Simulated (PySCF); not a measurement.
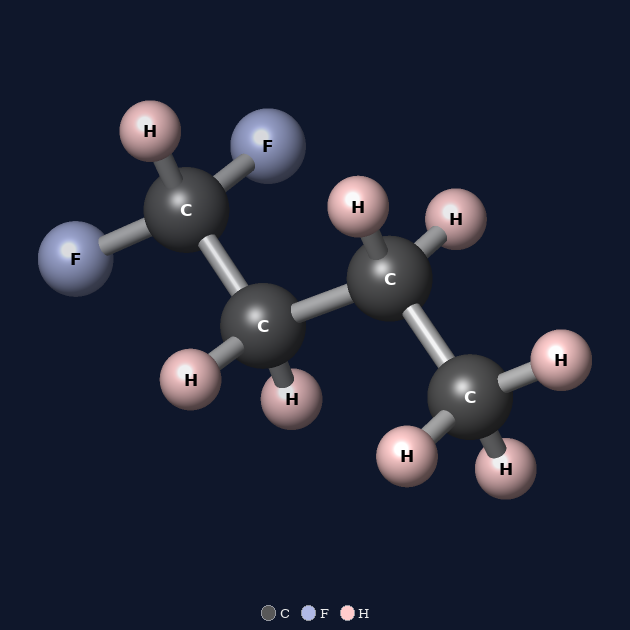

Rendered structure (ball-and-stick style).

Computed geometry: PBE0-D3(BJ)/def2-SVP optimisation. No frequency run is at hand to confirm it as a minimum.

Description:

It has 14 atoms: 4 carbon, 8 hydrogen and 2 fluorine (C4H8F2). Its SMILES string is `CCCC(F)F`. It has no ring. Among its groups: C–F bond. The point group is C1. Coordination: 4 C tetrahedral.

Run time: the PBE0-D3(BJ)/def2-SVP geometry optimisation behind this (14 atoms in its input) took 21 s of wall time on one thread (processor not recorded).
